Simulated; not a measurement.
# linear Tb chain: period, moment and channels by functional, part 4 of 4

How many channels does the linear Tb chain carry, and how sure is the answer?

DFT PBE, plane waves, PAW; relaxation of a chain's period (the session's first sound run).

So far, absolute moment (μB): step 2 (relaxing the period, level PBE, cutoff 420 eV) 6.60; step 5 (bands of the perfect wire, level r2SCAN, cutoff 500 eV) 7.21; step 6 (relaxation of atoms and period, LDA) 6.75; step 8 (the relaxed wire, PBEsol) 6.76; step 11 (the relaxed wire, cutoff 690 eV, PBE, JTH files) 6.76.

In doubt: a part-filled 4f shell, where there is one, can sit in one of many states, so energies may not be the lowest and differences between runs may mislead.

## Step 14: With spin-orbit coupling, moment axis along the chain

This step: DFT PBE, plane waves, fully relativistic PAW; channels of a perfect chain with spin-orbit coupling.

Spin-orbit coupling mixes the spins and splits bands that cross or touch without it, so it can open or close channels. Fully relativistic datasets take the place of the scalar ones. The window is narrow, since spinor matrices are twice as large.

Contents of input.yaml:

```yaml
crystal:
  lattice:
    - [7.5, 0.0, 0.0]
    - [0.0, 7.5, 0.0]
    - [0.0, 0.0, 3.3261669303]
  atoms:
    - { symbol: Tb, position: [0.5, 0.5, 0.0], spin: 6.01, spin_axis: [0.0, 0.0, 1.0] }
kpoints:
  mp_grid: { grid: [1, 1, 25] }
  band_path: { path: ["Γ", Z], npoints: 60 }
scf:
  occupations: { method: fermi_dirac, width: 0.05 }
hamiltonian:
  xc: pbe
  pseudopotentials: { kind: paw_fr }
output:
  transmission:
    e_range: [-0.42, 0.42]
    de: 0.035
    kmesh: [1, 1]
    reduced_basis: false
    leads: [[0, 0]]
magnetization:
  noncollinear: true
  spin_orbit: true
```

The run is started by

```
$ dft run input.yaml --threads 4 --pin off --max-ram 8192MiB --backend cpu --events-out ev --progress --plain --runs-dir out
```

Numbers of over 12 decimals in the logs are rounded to 6 here.

Log:

```text
[...]
Crystal: 1 atoms, lattice volume = 187.097 Å³
Basis set: ecut = 420 eV, 3691 PW (Γ)
Bands: 32, of which v1, the nominal top of the filled ones, is band 19 counted from 1 (18 counted from 0)
Symmetry: 8 space group operations + 8 with time reversal
[...]
k-points: 13 of 25
Projection manifold: j_resolved (fully-relativistic pseudo-atomic orbitals)
[...]
Starting moments: Σ|m| = 6.01 μB on 1 of 1 site
[...]
SCF iter   1: F=—  HF=-9952.160198 eV  |F-HF|=—  |Δ(HF+E_count)|=         —  Δρ=1.58e-1  dr2=1.12e0  dr2_m=1.06e1  ethr=3.10e-3  |M|=6.63e0 ∫|m|=6.63e0 μB  |m|>n=3.4e-4 m-floor=3.4e-4 τ_xc=2.1e-15 mc-row=3.4e-4  β_m=0.30  ⟨swp⟩=10.4  Hψ=2537  notcnv=0  defer=1
[...]
SCF iter  18: F=-9952.487256 eV  HF=-9952.487256 eV  |F-HF|=4.77e-8  |Δ(HF+E_count)|=   1.09e-8  Δρ=5.46e-6  dr2=3.71e-8  dr2_m=1.13e-8  ethr=5.26e-10  |M|=6.55e0 ∫|m|=6.55e0 μB  |m|>n=0.0e0 m-floor=0.0e0 τ_xc=2.4e-2 mc-row=0.0e0  ⟨swp⟩=3.5  Hψ=1323  notcnv=0
SCF 1 converged in 18 iterations: F = -9952.487256 eV  dr2 = 3.71e-8
[...]
transmission: 5 of 5 steps passed
[...]
SCF converged after 18 iterations
Magnetization: |M| = 6.5481 μB,  M = (+0.0000, -0.0000, +6.5481) μB
Absolute magnetization: 6.5539 μB (∫|m|, with the PAW one-centre terms)
  site 0: m = (-0.0000, -0.0000, +5.9564) μB, |m| = 5.9564 μB  (R = 1.37 Å)
Free energy (F): -9952.487256 eV
[...]
Internal energy: -9952.424930 eV  (E = F + TS)
E sigma→0 (E₀):  -9952.456093 eV
Entropy (-TS):   -0.062327 eV (-62.327 meV/atom)
Fermi energy:    0.037883 eV
[...]
--- Band table (eV; the first three rows and the last of 13) ---
  k-point 0: bands = [... 15 lower, -2.9455, -1.8906, -0.2789, -0.0806, -0.0716, 0.3457, 0.3965, 0.4663, ... 9 higher]
  k-point 1: bands = [... 15 lower, -2.8977, -1.8528, -0.2459, -0.0791, -0.0710, 0.3462, 0.3943, 0.4822, ... 9 higher]
  k-point 2: bands = [... 15 lower, -2.7595, -1.7418, -0.1483, -0.0729, -0.0693, 0.3480, 0.3880, 0.5292, ... 9 higher]
  k-point 12: bands = [... 15 lower, -0.5844, -0.5062, -0.0053, 0.0924, 0.3141, 0.4852, 0.6389, 0.7159, ... 9 higher]
--- Transmission ---
  basis      : 497 plane waves across, 5 finite elements along
  points     : 1, standing for a mesh of 1 x 1
[...]
crystal 0  : Tb1, at the sites [0, 0], period 3.3262 Å: whole cells are its period
[...]
filled         : 19.7 meV over the level at which it is neutral
    channels       : 6.000000e0 of both spins
[...]
```

The job ended after 8.5 min (4 threads of Arm Neoverse V2, shared host; peak memory 5 GiB).

Numbers from this step:

* energy at zero smearing: -9952.4561 eV
* total moment: 6.548 μB
* absolute moment: 6.554 μB
* conductance of the lead as this run defines it: 2.906 G₀
* channels at the energy nearest the Fermi level, both spins: 6

The open channels of the lead, both spins by energy, zero at the Fermi level:

| energy (eV) | open channels of the lead, both spins |
| --- | --- |
| -0.420 | 4 |
| -0.385 | 4 |
| -0.315 | 5 |
| -0.280 | 5 |
| -0.210 | 5 |
| -0.175 | 3 |
| -0.140 | 3 |
| -0.070 | 5 |
| -0.035 | 6 |
| 0.000 | 6 |
| 0.035 | 6 |
| 0.070 | 5 |
| 0.140 | 5 |
| 0.175 | 5 |
| 0.210 | 5 |
| 0.280 | 6 |
| 0.315 | 7 |
| 0.385 | 6 |
| 0.420 | 6 |

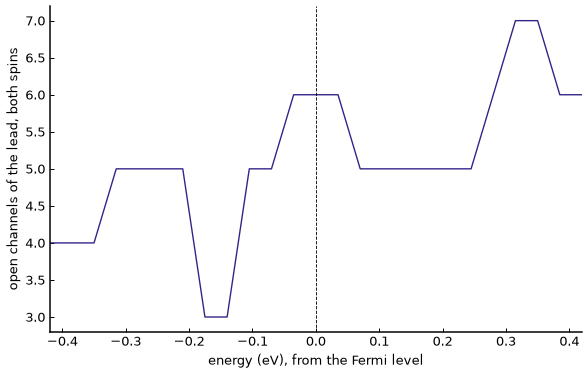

Open channels of the lead, both spins, plotted against energy.

The slowest values at each energy, most degenerate partners merged, listed up to 1.5 1/Å. Table of Im kz of the slowest decaying states by energy, zero at the Fermi level:

| energy (eV) | decay 1 (Å⁻¹) | decay 2 (Å⁻¹) | decay 3 (Å⁻¹) | decay 4 (Å⁻¹) |
| --- | --- | --- | --- | --- |
| -0.420 | 0.133 | 0.418 | 0.530 | 0.596 |
| -0.350 | 0.0757 | 0.403 | 0.509 | 0.600 |
| -0.280 | 0.388 | 0.488 | 0.586 | 0.615 |
| -0.175 | 0.0173 | 0.364 | 0.455 | 0.544 |
| -0.105 | 0.021 | 0.347 | 0.420 | 0.535 |
| -0.035 | 0.138 | 0.330 | 0.397 | 0.513 |
| 0.000 | 0.276 | 0.321 | 0.383 | 0.501 |
| 0.035 | 0.312 | 0.328 | 0.367 | 0.489 |
| 0.105 | 0.152 | 0.292 | 0.335 | 0.378 |
| 0.175 | 0.198 | 0.271 | 0.298 | 0.414 |
| 0.280 | 0.209 | 0.231 | 0.236 | 0.432 |
| 0.350 | 0.167 | 0.199 | 0.208 | 0.355 |
| 0.420 | 0.0550 | 0.174 | 0.178 | 0.316 |

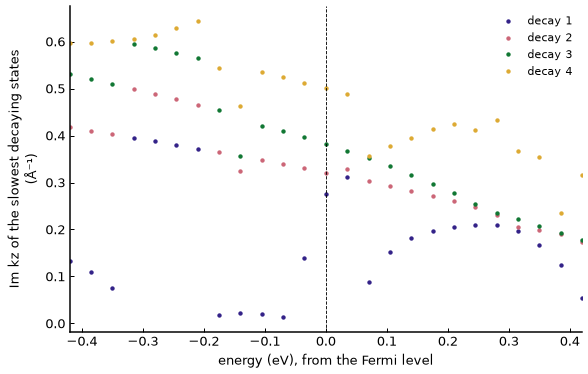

Im kz of the slowest decaying states, plotted against energy.

The electronic bands at the labelled points (eV, zero at the Fermi level):

| point | band 16 | band 17 | band 18 | band 19 | band 20 | band 21 | band 22 | band 23 |
| --- | --- | --- | --- | --- | --- | --- | --- | --- |
| Γ | -2.98 | -1.93 | -0.32 | -0.12 | -0.11 | 0.31 | 0.36 | 0.43 |
| Z | -0.63 | -0.55 | -0.04 | 0.06 | 0.28 | 0.45 | 0.60 | 0.67 |

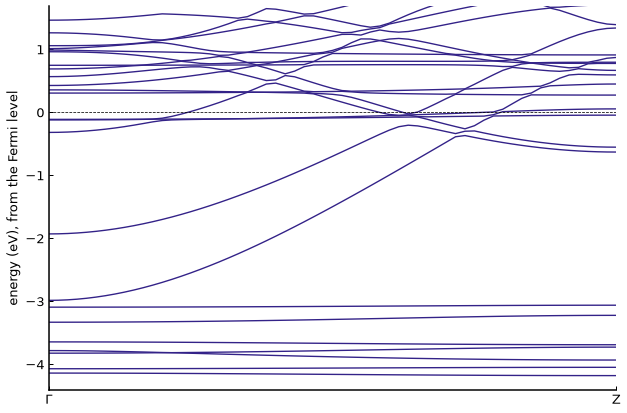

Electronic bands along the path.

At the computed energy nearest the Fermi level there are 6 spinor channels, and the thermal average gives 2.91 G₀. The run ends with an absolute moment of 6.55 μB a cell.

## Step 15: With spin-orbit coupling, moment axis across the chain

The starting moment is set across the chain: where a moment survives, spin-orbit coupling makes energy and bands depend on its direction.

input.yaml, as its differences from that of step 14:

```diff
@@ -6,3 +6,3 @@
   atoms:
-    - { symbol: Tb, position: [0.5, 0.5, 0.0], spin: 6.01, spin_axis: [0.0, 0.0, 1.0] }
+    - { symbol: Tb, position: [0.5, 0.5, 0.0], spin: 6.01, spin_axis: [0.0, 1.0, 0.0] }
 kpoints:
```

Log:

```text
[...]
Crystal: 1 atoms, lattice volume = 187.097 Å³
Basis set: ecut = 420 eV, 3691 PW (Γ)
Bands: 32, of which v1, the nominal top of the filled ones, is band 19 counted from 1 (18 counted from 0)
Symmetry: 4 space group operations + 4 with time reversal
[...]
k-points: 13 of 25
Projection manifold: j_resolved (fully-relativistic pseudo-atomic orbitals)
[...]
--- Transmission ---
  basis      : 497 plane waves across, 5 finite elements along
  points     : 1, standing for a mesh of 1 x 1
[...]
crystal 0  : Tb1, at the sites [0, 0], period 3.3262 Å: whole cells are its period
[...]
filled         : 22.7 meV over the level at which it is neutral
    channels       : 6.000000e0 of both spins
[...]
[key lines of the parts left out:]
SCF converged after 22 iterations
Magnetization: |M| = 6.5571 μB,  M = (+0.0000, +6.5571, -0.0000) μB
Free energy (F): -9952.492432 eV
Fermi energy:    0.038298 eV
```

The job ended after 13 min (4 threads; peak memory 5.2 GiB).

This step gave:

```
energy at zero smearing                        : -9952.4601 eV
total moment                                   : 6.557 μB
absolute moment                                : 6.563 μB
conductance of the lead as this run defines it : 2.806 G₀
```

At the computed energy nearest the Fermi level there are 6 spinor channels, and the thermal average gives 2.81 G₀. The run ends with an absolute moment of 6.56 μB a cell.

For the conductance of the lead as this run defines it, step 14 gave 2.91 G₀; this run, with moment axis across the chain, gives 2.81 G₀ (-3 %).

## Step 16: The same system on other settings

This step: DFT PBE, plane waves, PAW; channels and complex bands of a perfect chain; changed: output.transmission.kpoints = null, output.transmission.kmesh = [8, 8, 1], scf.max_iter = 100.

The input of the run on the perfect lead (PBE) is made doubtful on purpose. The ELF is not written this time.

Contents of input.yaml:

```yaml
crystal:
  lattice:
    - [7.5, 0.0, 0.0]
    - [0.0, 7.5, 0.0]
    - [0.0, 0.0, 3.3261669303]
  atoms:
    - { symbol: Tb, position: [0.5, 0.5, 0.0], spin: 6.01 }
magnetization:
  spin_polarized: true
kpoints:
  mp_grid: { grid: [1, 1, 25] }
  band_path: { path: ["Γ", Z], npoints: 60 }
scf:
  occupations: { method: fermi_dirac, width: 0.05 }
  max_iter: 100
hamiltonian:
  xc: pbe
output:
  transmission:
    e_range: [-2, 2]
    de: 0.035
    kmesh: [8, 8, 1]
    reduced_basis: true
    leads: [[0, 0]]
  dos: { projected: true, e_range: [-6, 4] }
  write_potential: true
  write_density: true
  volumetric_format: npy
```

Log:

```text
Error: YAML parse error: error: line 22 column 5: invalid length 3, expected a tuple of size 2
  --> <input>:22:5
   |
20 |     e_range: [-2, 2]
21 |     de: 0.035
22 |     kmesh: [8, 8, 1]
   |     ^ invalid length 3, expected a tuple of size 2
23 |     reduced_basis: true
24 |     leads: [[0, 0]]
   |
```

Wall time 0.01 s (4 threads); peak memory 0.07 GiB.

The input was rejected at the start.

The program's message: “Error: YAML parse error: error: line 22 column 5: invalid length 3, expected a tuple of size 2”

The change that led to it: output.transmission.kpoints = null and output.transmission.kmesh = [8, 8, 1].

## Step 17: A repeat with changed settings

This step: DFT PBE, plane waves, PAW; channels and complex bands of a perfect chain; changed: output.transmission.bias = [0.5], scf.max_iter = 80.

The input of the run on the perfect lead (PBE) is made doubtful on purpose. The ELF is not written this time.

input.yaml, as its differences from that of step 16:

```diff
@@ -14,3 +14,3 @@
   occupations: { method: fermi_dirac, width: 0.05 }
-  max_iter: 100
+  max_iter: 80
 hamiltonian:
@@ -21,5 +21,6 @@
     de: 0.035
-    kmesh: [8, 8, 1]
+    kmesh: [1, 1]
     reduced_basis: true
     leads: [[0, 0]]
+    bias: [0.5]
   dos: { projected: true, e_range: [-6, 4] }
```

Log:

```text
Error: YAML parse error: error: line 25 column 5: unknown field `bias`, expected one of leads, temperature, e_range, de, kmesh, mesh_tolerance, kpoints, reduced_basis
  --> <input>:25:5
   |
23 |     reduced_basis: true
24 |     leads: [[0, 0]]
25 |     bias: [0.5]
   |     ^ unknown field `bias`, expected one of leads, temperature, e_range, de, kmesh, mesh_tolerance, kpoints, reduced_basis
26 |   dos: { projected: true, e_range: [-6, 4] }
27 |   write_potential: true
   |
```

Elapsed: 0.01 s, on 4 threads; peak memory 0.07 GiB.

The program refused the input before any cycle.

The program's message: “Error: YAML parse error: error: line 25 column 5: unknown field `bias`, expected one of leads, temperature, e_range, de, kmesh, mesh_tolerance, kpoints, reduced_basis”

The change that led to it: output.transmission.bias = [0.5].

## Step 18: Results

| Quantity | Value |
| --- | --- |
| cell length, PBE | 3.326 Å |
| cell length, r2SCAN | 3.174 Å |
| cell length, LDA | 3.083 Å |
| cell length, PBEsol | 3.172 Å |
| cell length, PBE, JTH files | 3.251 Å |
| cell length, PBE, no spin | 4.272 Å |
| conductance, PBE | 2.88 G₀ |
| absolute moment, PBE | 6.62 μB |
| conductance, r2SCAN | 2.54 G₀ |
| absolute moment, r2SCAN | 7.21 μB |
| conductance, LDA | 3.51 G₀ |
| absolute moment, LDA | 6.71 μB |
| conductance, PBEsol | 3.03 G₀ |
| absolute moment, PBEsol | 6.80 μB |
| conductance, with spin-orbit coupling, moment along the chain | 2.91 G₀ |
| absolute moment, with spin-orbit coupling, moment along the chain | 6.55 μB |
| conductance, with spin-orbit coupling, moment across the chain | 2.81 G₀ |
| absolute moment, with spin-orbit coupling, moment across the chain | 6.56 μB |

In words: Under PBE the cell's length is 3.33 Å, the absolute moment is 6.62 μB a cell, and it is a metal with 4 spin-up and 2 spin-down channels next to the Fermi level, 2.88 G₀ at 300 K (2.54 to 3.51 over the functionals). The cell's length spans 7.9 % over the functionals, shortest under LDA and longest under PBE. A perfect wire passes every open channel, so the conductance counts half a G₀ for each forward-moving state at the Fermi level, spin by spin; the value here is no such multiple, since a band edge lies within the thermal window. With spin-orbit coupling the conductance is 2.91 G₀ for the moment along the chain and 2.81 G₀ across it, and the moment across the chain lies 4.0 meV a cell lower. Spin polarisation changes the energy by -4.967 eV a cell and the cell's length by -22.1 %. Transport is coherent and elastic here: the atoms are frozen, so scattering by vibrations plays no part. The open f shell is treated without a Hubbard term, so its bands lie too near the Fermi level. No search over magnetic orders was made; another may lie lower. The box is narrow for bonds this long, so the chain feels its sideways images. For the perfect chain only parallel moments were started; its antiparallel and spiral orders were not tested. Conductances of a perfect chain off the multiples of half a G0 come from band edges within the thermal window; the square box also splits pairs of bands that an isolated chain keeps degenerate, which moves such edges. The lead's cell of one atom keeps the chain straight and evenly spaced; a zigzag or dimerised form may lie lower.

[Logs are printed without paths, hosts, clocks, repeated set-up lines and the standing remarks that a program may print on its own settings, such as how far it seeks lower states.]

[Hosts, paths, dates, database ids (printed as entryN), source tags and the programs' standing remarks are cut or masked in the printed files.]
